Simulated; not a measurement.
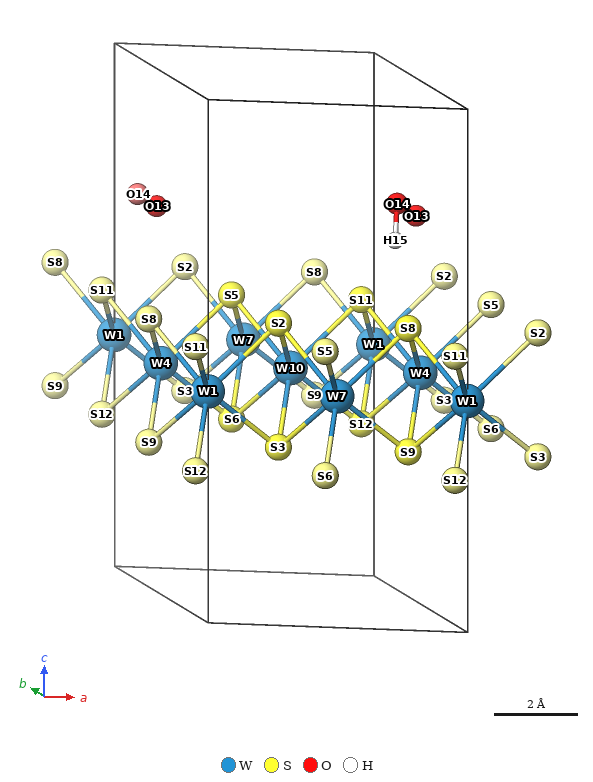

Fig. 1: The structure as given in the input (ball-and-stick view of the cell of the calculation, with the vacuum cut short, seen slightly off an axis; neighbours outside the cell are drawn fainter; atoms are numbered from 1 in the order of the input). An atom can appear more than once, as a periodic image.

Nudged elastic band of W₄HS₈O₂ (part 1 of 3)

- system: W₄HS₈O₂ (slab, 15 atoms in the cell)
- method: DFT LDA, scalar-relativistic, plane waves, PAW, spin-polarised

The run did not end well. One setting was made poor on purpose. It belongs to a series of runs on one base structure; here: band between the two ends. Figures and captions count atoms from 1; the log counts them from 0 in places.

Input file:
```yaml
crystal:
  lattice:
    - [6.36, 0.0, 0.0]
    - [-3.18, 5.507922, 0.0]
    - [0.0, 0.0, 14.15]
  atoms:
    - { symbol: W, position: [0.01240798, 0.03978661, 0.16742964] }
    - { symbol: S, position: [0.34588728, 0.20735026, 0.27633157] }
    - { symbol: S, position: [0.34545398, 0.20724688, 0.05842491] }
    - { symbol: W, position: [0.01286333, 0.5418164, 0.16732854] }
    - { symbol: S, position: [0.34529273, 0.70706147, 0.27641341] }
    - { symbol: S, position: [0.34557466, 0.7071265, 0.05818493] }
    - { symbol: W, position: [0.51139341, 0.03981956, 0.16717284] }
    - { symbol: S, position: [0.84557954, 0.20748353, 0.27555782] }
    - { symbol: S, position: [0.84580414, 0.20730164, 0.05876427] }
    - { symbol: W, position: [0.51245371, 0.54094937, 0.1672963] }
    - { symbol: S, position: [0.84563312, 0.7067687, 0.27649272] }
    - { symbol: S, position: [0.84562891, 0.70736739, 0.05825775] }
    - { symbol: O, position: [-0.00636342, 0.53336033, 0.44382591], spin: 0.39 }
    - { symbol: O, position: [-0.15465405, 0.32534929, 0.48325781], spin: 0.14 }
    - { symbol: H, position: [-0.20564341, 0.20377198, 0.42992597] }
magnetization:
  spin_polarized: true
basis:
  ecutwfc: 420.0
kpoints:
  mp_grid: { grid: [3, 3, 1] }
hamiltonian:
  xc: lda
scf:
  occupations: { method: gaussian, width: 0.05 }
  lower_state_search: "off"
  max_iter: 62
neb:
  images: 3
  f_tol: 0.05
  max_iterations: 48
  order_check: false
  spring: 50.0
  optimiser: fire
  final_atoms:
    - { symbol: W, position: [0.01286331, 0.04181636, 0.16732854] }
    - { symbol: S, position: [0.34529271, 0.20706143, 0.27641341] }
    - { symbol: S, position: [0.34557464, 0.20712646, 0.05818493] }
    - { symbol: W, position: [0.01240796, 0.53978657, 0.16742964] }
    - { symbol: S, position: [0.34588726, 0.70735022, 0.27633157] }
    - { symbol: S, position: [0.34545396, 0.70724684, 0.05842491] }
    - { symbol: W, position: [0.51245369, 0.04094933, 0.1672963] }
    - { symbol: S, position: [0.8456331, 0.20676866, 0.27649272] }
    - { symbol: S, position: [0.84562889, 0.20736735, 0.05825775] }
    - { symbol: W, position: [0.51139339, 0.53981952, 0.16717284] }
    - { symbol: S, position: [0.84557952, 0.70748349, 0.27555782] }
    - { symbol: S, position: [0.84580412, 0.7073016, 0.05876427] }
    - { symbol: O, position: [-0.00636344, 1.03336029, 0.44382591] }
    - { symbol: O, position: [-0.15465407, 0.82534925, 0.48325781] }
    - { symbol: H, position: [-0.20564343, 0.70377194, 0.42992597] }
```

Run on 4 threads of Intel Xeon (Sapphire Rapids), 16 GiB of memory available, shared host.

Launch command:
```bash
dft run input.yaml --threads 4 --pin off --max-ram 10240MiB --backend cpu --events-out ev --progress --plain --runs-dir out
```

The program's output:
```
Warning: neb: disabling space-group detection — the band's intermediate images generally break the endpoint symmetry, so no spatial operation reduces the k-mesh or symmetrises the density, except that a semilocal band can use its path's symmetry ahead of convergence; time reversal is kept, so that k and −k are solved as one point where they differ and the mesh holds both, and exact exchange and, on two spinor components, a DFT+U term hold to it where the run has them: on two components no moment then forms, and a state that bears one, which a typed moment (crystal.atoms[].spin; refused beside efield: under a hybrid functional) reaches, can lie lower, under hf by electronvolts; crystal.symmetry.detect: false (a key that needs symmetry detection or time reversal refuses this as the deck is read) with time_reversal: false beside it drops time reversal too
Engine: dft, x86_64-unknown-linux-gnu
Pseudopotentials: kind: paw
Pseudopotential: W, paw, valence charge 14, recommended cutoff 420 eV (normal), W.paw
Pseudopotential: S, paw, valence charge 6, recommended cutoff 420 eV (normal), S.paw
Pseudopotential: O, paw, valence charge 6, recommended cutoff 420 eV (normal), O.paw
Pseudopotential: H, paw, valence charge 1, recommended cutoff 420 eV (normal), H.paw
Functional definition: SPW92
  exchange = slater_x
  correlation = pw_c
parallel-image band execution: 3 concurrent image workers
NEB image 0
Crystal: 15 atoms, lattice volume = 495.680 Å³
Basis set: ecut = 420 eV, 9683 PW (Γ)
Bands: 74, of which v1, the nominal top of the filled ones, is band 59 counted from 1 (58 counted from 0)
Symmetry: 1 space group operations
k-points: 5 of 9 (time reversal used)
Non-local potential: W, projectors of the file, l = 0: 3, l = 1: 2, l = 2: 2, l = 3: 1
Non-local potential: S, projectors of the file, l = 0: 2, l = 1: 2, l = 2: 2
Non-local potential: O, projectors of the file, l = 0: 2, l = 1: 2, l = 2: 1
Non-local potential: H, projectors of the file, l = 0: 2, l = 1: 1
PAW form: soft (Blöchl's): semilocal exchange-correlation on the pseudo side does not see the compensation charge
PAW frozen core: W, regenerated for the run's functional, and the local potential with it (the file was generated under x = pbe(κ = 0.804, μ = 0.2195149727645171), c = pbe(β = 0.06672455060314922))
PAW frozen core: S, regenerated for the run's functional, and the local potential with it (the file was generated under x = pbe(κ = 0.804, μ = 0.2195149727645171), c = pbe(β = 0.06672455060314922))
PAW frozen core: O, regenerated for the run's functional, and the local potential with it (the file was generated under x = pbe(κ = 0.804, μ = 0.2195149727645171), c = pbe(β = 0.06672455060314922))
PAW one-centre angular grid: W, 590 points (default); XC on 64 Gauss nodes
PAW one-centre angular grid: S, 110 points (default); XC on 64 Gauss nodes
PAW one-centre angular grid: O, 110 points (default); XC on 64 Gauss nodes
PAW one-centre angular grid: H, 110 points (default); XC on 64 Gauss nodes
Starting moments: Σ|m| = 0.53 μB on 2 of 15 sites
Initial wavefunctions: pseudopotential atomic-orbital guess
Functional: x = slater, c = lda
SCF iter   1: F=—  HF=-48609.636029 eV  |F-HF|=—  |Δ(HF+E_count)|=         —  Δρ=3.08e-2 (↑2.52e-2 ↓3.08e-2)  dr2=1.74e1  dr2_m=1.25e-1  M=0.086 μB ∫|m|=0.136 μB  β_m=0.30  ethr=3.10e-3  ⟨swp⟩=8.6  Hψ=3617  notcnv=0
preconditioner: auto → Resta (q_TF=auto, 2.145 Å⁻¹)  ε∞=3.8  [insulator: Δε(μ)=0.168 eV  Ē_g=9.061 eV  σ=0.050 eV  W_gap=0.58  n_scr=80 (ndim 8)  ℏωp=15.2 eV  f_vac=0.478  D(μ)=11.44/eV (n_scr^D=68)  ε∞_Penn≈3.8  vacuum switching on, ρ_ref=6.0e-3 e/Å³]
spin=Collinear: Resta preconditioning applied to the charge; magnetization (m = ρ↑ − ρ↓) channel mixes plain (no charge-response kernel on spin).
SCF iter   2: F=—  HF=-48608.254298 eV  |F-HF|=—  |Δ(HF+E_count)|=    1.38e0  Δρ=2.08e-2 (↑1.70e-2 ↓2.08e-2)  dr2=1.21e1  dr2_m=6.78e-2  M=0.545 μB ∫|m|=0.559 μB  β_m=1.00  ethr=3.10e-3  ⟨swp⟩=2.6  Hψ=1372  notcnv=0  defer=78
preconditioner: auto → LDOS  [metal: Δε(μ)=0.023 eV  Ē_g=8.587 eV  σ=0.050 eV  W_gap=0.25  n_scr=80 (ndim 8)  ℏωp=15.2 eV  f_vac=0.478  D(μ)=9.87/eV (n_scr^D=50)]
spin=Collinear: LDOS preconditioning applied to the charge; magnetization (m = ρ↑ − ρ↓) channel mixes plain (no charge-response kernel on spin).
SCF iter   3: F=—  HF=-48607.194345 eV  |F-HF|=—  |Δ(HF+E_count)|=    1.06e0  Δρ=1.40e-2 (↑1.09e-2 ↓1.40e-2)  dr2=1.37e0  dr2_m=2.74e-1  M=1.000 μB ∫|m|=1.021 μB  β_m=1.00  ethr=3.10e-3  ⟨swp⟩=2.7  Hψ=1304  notcnv=0  defer=59
SCF iter   4: F=—  HF=-48606.949442 eV  |F-HF|=—  |Δ(HF+E_count)|=   2.45e-1  Δρ=4.94e-3 (↑4.08e-3 ↓4.94e-3)  dr2=4.33e-1  dr2_m=3.53e-3  M=1.000 μB ∫|m|=1.047 μB  β_m=1.00  ethr=1.17e-3  ⟨swp⟩=2.1  Hψ=1359  notcnv=0  defer=79
SCF iter   5: F=—  HF=-48606.945202 eV  |F-HF|=—  |Δ(HF+E_count)|=   4.24e-3  Δρ=2.71e-3 (↑2.62e-3 ↓2.71e-3)  dr2=2.78e-1  dr2_m=2.98e-4  M=1.000 μB ∫|m|=1.051 μB  β_m=0.30  ethr=3.70e-4  ⟨swp⟩=3.1  Hψ=1070  notcnv=0  defer=79
Mixer restart at iter 5: flushing history
spin-set hold released at iteration 5 (site moments contracting): the magnetisation degrees of freedom join the quasi-Newton model from the next iteration; the mixer history was flushed
SCF iter   6: F=—  HF=-48606.951976 eV  |F-HF|=—  |Δ(HF+E_count)|=   6.77e-3  Δρ=2.20e-3 (↑2.20e-3 ↓2.16e-3)  dr2=2.93e-1  dr2_m=3.70e-4  M=1.000 μB ∫|m|=1.051 μB  β_m=0.25  ethr=2.38e-4  ⟨swp⟩=3.8  Hψ=1356  notcnv=0  defer=85
SCF iter   7: F=—  HF=-48606.922694 eV  |F-HF|=—  |Δ(HF+E_count)|=   2.93e-2  Δρ=1.44e-3 (↑1.43e-3 ↓1.44e-3)  dr2=3.55e-2  dr2_m=2.39e-4  M=1.000 μB ∫|m|=1.051 μB  β_m=0.32  ethr=2.38e-4  ⟨swp⟩=3.0  Hψ=1053  notcnv=0  defer=85
SCF iter   8: F=—  HF=-48606.932114 eV  |F-HF|=—  |Δ(HF+E_count)|=   9.42e-3  Δρ=6.18e-4 (↑5.78e-4 ↓6.18e-4)  dr2=5.52e-3  dr2_m=1.20e-4  M=1.000 μB ∫|m|=1.053 μB  β_m=0.33  ethr=3.04e-5  ⟨swp⟩=2.0  Hψ=1115  notcnv=0  defer=85
SCF iter   9: F=—  HF=-48606.936031 eV  |F-HF|=—  |Δ(HF+E_count)|=   3.92e-3  Δρ=3.37e-4 (↑3.11e-4 ↓3.37e-4)  dr2=5.59e-3  dr2_m=5.59e-5  M=1.000 μB ∫|m|=1.054 μB  β_m=0.27  ethr=4.72e-6  ⟨swp⟩=2.1  Hψ=1163  notcnv=0  defer=85
SCF iter  10: F=—  HF=-48606.935751 eV  |F-HF|=—  |Δ(HF+E_count)|=   2.80e-4  Δρ=1.54e-4 (↑1.15e-4 ↓1.54e-4)  dr2=2.08e-4  dr2_m=3.69e-5  M=1.000 μB ∫|m|=1.055 μB  β_m=0.34  ethr=4.72e-6  ⟨swp⟩=2.0  Hψ=914  notcnv=0  defer=85
SCF iter  11: F=—  HF=-48606.935836 eV  |F-HF|=—  |Δ(HF+E_count)|=   8.51e-5  Δρ=9.81e-5 (↑8.87e-5 ↓9.81e-5)  dr2=1.96e-4  dr2_m=1.71e-5  M=1.000 μB ∫|m|=1.055 μB  β_m=0.33  ethr=1.77e-7  ⟨swp⟩=2.8  Hψ=1109  notcnv=0  defer=85
SCF iter  12: F=—  HF=-48606.935838 eV  |F-HF|=—  |Δ(HF+E_count)|=   2.23e-6  Δρ=4.41e-5 (↑4.41e-5 ↓4.05e-5)  dr2=8.79e-6  dr2_m=5.54e-6  M=1.000 μB ∫|m|=1.055 μB  β_m=0.37  ethr=1.68e-7  ⟨swp⟩=2.0  Hψ=971  notcnv=0  defer=85
SCF iter  13: F=—  HF=-48606.935805 eV  |F-HF|=—  |Δ(HF+E_count)|=   3.30e-5  Δρ=3.02e-5 (↑2.24e-5 ↓3.02e-5)  dr2=3.37e-6  dr2_m=2.16e-6  M=1.000 μB ∫|m|=1.055 μB  β_m=0.39  ethr=7.52e-9  ⟨swp⟩=2.2  Hψ=1092  notcnv=0  defer=85
SCF iter  14: F=—  HF=-48606.935805 eV  |F-HF|=—  |Δ(HF+E_count)|=   1.41e-7  Δρ=1.27e-5 (↑1.27e-5 ↓8.92e-6)  dr2=4.66e-7  dr2_m=4.11e-7  M=1.000 μB ∫|m|=1.056 μB  β_m=0.44  ethr=2.88e-9  ⟨swp⟩=2.2  Hψ=1111  notcnv=0  defer=85
SCF iter  15: F=—  HF=-48606.935805 eV  |F-HF|=—  |Δ(HF+E_count)|=   1.77e-7  Δρ=4.33e-6 (↑4.20e-6 ↓4.33e-6)  dr2=4.70e-7  dr2_m=4.26e-8  M=1.000 μB ∫|m|=1.056 μB  β_m=0.40  ethr=3.98e-10  ⟨swp⟩=2.5  Hψ=1110  notcnv=0  defer=85
SCF iter  16: F=—  HF=-48606.935805 eV  |F-HF|=—  |Δ(HF+E_count)|=   1.70e-8  Δρ=3.38e-6 (↑3.28e-6 ↓3.38e-6)  dr2=4.69e-7  dr2_m=1.94e-8  M=1.000 μB ∫|m|=1.056 μB  β_m=0.32  ethr=3.98e-10  ⟨swp⟩=2.0  Hψ=964  notcnv=0  defer=85
iter 17 did not close the SCF: its close was put off for the exchange–correlation potential of the local minority spin (scf_convergence_deferred on its scf_iter line)
SCF iter  17: F=-48606.935805 eV  HF=-48606.935805 eV  |F-HF|=4.81e-8  |Δ(HF+E_count)|=   4.29e-8  Δρ=1.82e-6 (↑1.79e-6 ↓1.82e-6)  dr2=6.11e-8  dr2_m=8.72e-9  M=1.000 μB ∫|m|=1.056 μB  β_m=0.31  ethr=8.55e-11  ⟨swp⟩=3.3  Hψ=2626  notcnv=0
SCF iter  18: F=-48606.935805 eV  HF=-48606.935805 eV  |F-HF|=6.04e-10  |Δ(HF+E_count)|=   3.28e-8  Δρ=7.66e-7 (↑7.66e-7 ↓6.51e-7)  dr2=1.71e-9  dr2_m=1.61e-9  M=1.000 μB ∫|m|=1.056 μB  ethr=5.22e-11  ⟨swp⟩=2.4  Hψ=2161  notcnv=0
SCF 1 converged in 18 iterations: F = -48606.935805 eV  dr2 = 1.71e-9
  greatest PAW one-centre occupation: 1.000 electrons in one spin orbital (limit 2), on the W atom at site 9 (counted from 0), in its partial waves of l = 0
[...]
NSCF: frozen V_eff on 5 k-points
NEB image 4
spin=Collinear: Resta preconditioning applied to the charge; magnetization (m = ρ↑ − ρ↓) channel mixes plain (no charge-response kernel on spin).
spin=Collinear: LDOS preconditioning applied to the charge; magnetization (m = ρ↑ − ρ↓) channel mixes plain (no charge-response kernel on spin).
Mixer restart at iter 5: flushing history
spin-set hold released at iteration 5 (site moments contracting): the magnetisation degrees of freedom join the quasi-Newton model from the next iteration; the mixer history was flushed
  greatest PAW one-centre occupation: 1.000 electrons in one spin orbital (limit 2), on the W atom at site 6 (counted from 0), in its partial waves of l = 0
NSCF: frozen V_eff on 5 k-points
NEB end point (image 0): max|allowed force component| = 1.133e-2 eV/Å (the criterion of neb.relax_end_points is 1.000e-2)
NEB end point (image 4): max|allowed force component| = 1.135e-2 eV/Å (the criterion of neb.relax_end_points is 1.000e-2)
NEB image 1
preconditioner: auto → LDOS  [metal: Δε(μ)=0.016 eV  Ē_g=9.051 eV  σ=0.050 eV  W_gap=0.18  n_scr=80 (ndim 8)  ℏωp=15.2 eV  f_vac=0.478  D(μ)=9.99/eV (n_scr^D=50)]
spin=Collinear: LDOS preconditioning applied to the charge; magnetization (m = ρ↑ − ρ↓) channel mixes plain (no charge-response kernel on spin).
Mixer restart at iter 5: flushing history
spin-set hold released at iteration 5 (site moments contracting): the magnetisation degrees of freedom join the quasi-Newton model from the next iteration; the mixer history was flushed
  greatest PAW one-centre occupation: 1.000 electrons in one spin orbital (limit 2), on the W atom at site 0 (counted from 0), in its partial waves of l = 0
NEB image 2
Initial density: superposition of atomic densities (neutral atoms: chi_scale 0, normalization atom)
preconditioner: auto → LDOS  [metal: Δε(μ)=0.013 eV  Ē_g=9.053 eV  σ=0.050 eV  W_gap=0.14  n_scr=80 (ndim 8)  ℏωp=15.2 eV  f_vac=0.477  D(μ)=10.70/eV (n_scr^D=56)]
spin=Collinear: LDOS preconditioning applied to the charge; magnetization (m = ρ↑ − ρ↓) channel mixes plain (no charge-response kernel on spin).
Mixer restart at iter 5: flushing history
spin-set hold released at iteration 5 (site moments contracting): the magnetisation degrees of freedom join the quasi-Newton model from the next iteration; the mixer history was flushed
  greatest PAW one-centre occupation: 1.000 electrons in one spin orbital (limit 2), on the W atom at site 3 (counted from 0), in its partial waves of l = 0
NEB image 3
preconditioner: auto → Resta (q_TF=auto, 2.145 Å⁻¹)  ε∞=3.8  [insulator: Δε(μ)=0.182 eV  Ē_g=9.063 eV  σ=0.050 eV  W_gap=0.71  n_scr=80 (ndim 8)  ℏωp=15.2 eV  f_vac=0.477  D(μ)=11.93/eV (n_scr^D=68)  ε∞_Penn≈3.8  vacuum switching on, ρ_ref=6.0e-3 e/Å³]
spin=Collinear: Resta preconditioning applied to the charge; magnetization (m = ρ↑ − ρ↓) channel mixes plain (no charge-response kernel on spin).
preconditioner: auto → LDOS  [metal: Δε(μ)=0.001 eV  Ē_g=8.603 eV  σ=0.050 eV  W_gap=0.01  n_scr=80 (ndim 8)  ℏωp=15.2 eV  f_vac=0.477  D(μ)=9.96/eV (n_scr^D=50)]
spin=Collinear: LDOS preconditioning applied to the charge; magnetization (m = ρ↑ − ρ↓) channel mixes plain (no charge-response kernel on spin).
Mixer restart at iter 5: flushing history
spin-set hold released at iteration 5 (site moments contracting): the magnetisation degrees of freedom join the quasi-Newton model from the next iteration; the mixer history was flushed
NEB iter   1: max|band force component| = 6.362e-1 eV/Å  barrier→ = 0.2426 eV  barrier← = 0.2426 eV  Δτ_max = 0.0116 Å  (93 SCF iters)
  M     (μB):  +1.0000  +1.0000  +1.0000  +1.0000  +1.0000
  M_abs (μB):   1.0568   1.0509   1.0514   1.0585   1.0567
NEB image 1
Initial density: handed on by an earlier stage of this run
Starting moments: Σ|m| = 0.53 μB on 2 of 15 sites; this step starts from the density that it was given
Initial wavefunctions: those handed on with the density
preconditioner: auto → Resta (q_TF=auto, 2.145 Å⁻¹)  ε∞=4.1  [insulator: Δε(μ)=0.833 eV  Ē_g=8.697 eV  σ=0.050 eV  W_gap=1.00  n_scr=80 (ndim 8)  ℏωp=15.2 eV  f_vac=0.492  D(μ)=0.00/eV (n_scr^D=0)  ε∞_Penn≈4.1  vacuum switching on, ρ_ref=5.5e-3 e/Å³]
spin=Collinear: Resta preconditioning applied to the charge; magnetization (m = ρ↑ − ρ↓) channel mixes plain (no charge-response kernel on spin).
NEB image 2
preconditioner: auto → Resta (q_TF=auto, 2.145 Å⁻¹)  ε∞=4.0  [insulator: Δε(μ)=0.519 eV  Ē_g=8.723 eV  σ=0.050 eV  W_gap=1.00  n_scr=80 (ndim 8)  ℏωp=15.2 eV  f_vac=0.491  D(μ)=0.00/eV (n_scr^D=0)  ε∞_Penn≈4.0  vacuum switching on, ρ_ref=5.5e-3 e/Å³]
spin=Collinear: Resta preconditioning applied to the charge; magnetization (m = ρ↑ − ρ↓) channel mixes plain (no charge-response kernel on spin).
NEB image 3
preconditioner: auto → Resta (q_TF=auto, 2.145 Å⁻¹)  ε∞=4.0  [insulator: Δε(μ)=0.609 eV  Ē_g=8.728 eV  σ=0.050 eV  W_gap=1.00  n_scr=80 (ndim 8)  ℏωp=15.2 eV  f_vac=0.491  D(μ)=0.00/eV (n_scr^D=0)  ε∞_Penn≈4.0  vacuum switching on, ρ_ref=5.5e-3 e/Å³]
spin=Collinear: Resta preconditioning applied to the charge; magnetization (m = ρ↑ − ρ↓) channel mixes plain (no charge-response kernel on spin).
NEB iter   2: max|band force component| = 5.575e-1 eV/Å  barrier→ = 0.2265 eV  barrier← = 0.2265 eV  Δτ_max = 0.0214 Å  (23 SCF iters)
[... from here on the SCF iterations and repeated set-up lines of each step are left out, up to the last step ...]
NEB image 1
NEB image 2
NEB image 3
NEB iter   3: max|band force component| = 4.369e-1 eV/Å  barrier→ = 0.2092 eV  barrier← = 0.2092 eV  CI = image 2  Δτ_max = 0.0275 Å  (23 SCF iters)
NEB image 1
NEB image 2
NEB image 3
NEB iter   4: max|band force component| = 2.601e-1 eV/Å  barrier→ = 0.1942 eV  barrier← = 0.1942 eV  CI = image 2  Δτ_max = 0.0312 Å  (24 SCF iters)
NEB image 1
NEB image 2
NEB image 3
NEB iter   5: max|band force component| = 4.426e-1 eV/Å  barrier→ = 0.1852 eV  barrier← = 0.1852 eV  CI = image 2  Δτ_max = 0.0321 Å  (24 SCF iters)
NEB image 1
NEB image 2
NEB image 3
NEB iter   6: max|band force component| = 5.119e-1 eV/Å  barrier→ = 0.1767 eV  barrier← = 0.1767 eV  CI = image 2  Δτ_max = 0.0317 Å  (24 SCF iters)
NEB image 1
NEB image 2
NEB image 3
NEB iter   7: max|band force component| = 3.047e-1 eV/Å  barrier→ = 0.1654 eV  barrier← = 0.1654 eV  CI = image 2  Δτ_max = 0.0345 Å  (25 SCF iters)
NEB image 1
NEB image 2
NEB image 3
NEB iter   8: max|band force component| = 3.104e-1 eV/Å  barrier→ = 0.1530 eV  barrier← = 0.1530 eV  CI = image 2  Δτ_max = 0.0375 Å  (26 SCF iters)
NEB image 1
NEB image 2
NEB image 3
NEB iter   9: max|band force component| = 3.142e-1 eV/Å  barrier→ = 0.1429 eV  barrier← = 0.1429 eV  CI = image 2  Δτ_max = 0.0074 Å  (26 SCF iters)
NEB image 1
NEB image 2
NEB image 3
NEB iter  10: max|band force component| = 2.793e-1 eV/Å  barrier→ = 0.1406 eV  barrier← = 0.1406 eV  CI = image 2  Δτ_max = 0.0015 Å  (21 SCF iters)
NEB image 1
NEB image 2
NEB image 3
NEB iter  11: max|band force component| = 1.631e-1 eV/Å  barrier→ = 0.1400 eV  barrier← = 0.1400 eV  CI = image 2  Δτ_max = 0.0023 Å  (15 SCF iters)
NEB image 1
NEB image 2
NEB image 3
NEB iter  12: max|band force component| = 1.205e-1 eV/Å  barrier→ = 0.1391 eV  barrier← = 0.1391 eV  CI = image 2  Δτ_max = 0.0025 Å  (18 SCF iters)
NEB image 1
NEB image 2
NEB image 3
```

Timing: the LDA path search behind this (15 atoms in its input) lasted 20 min of wall time on 4 threads of Intel Xeon Platinum 8488C (Sapphire Rapids). The machine was shared, so the time is rough. The program was a development build.
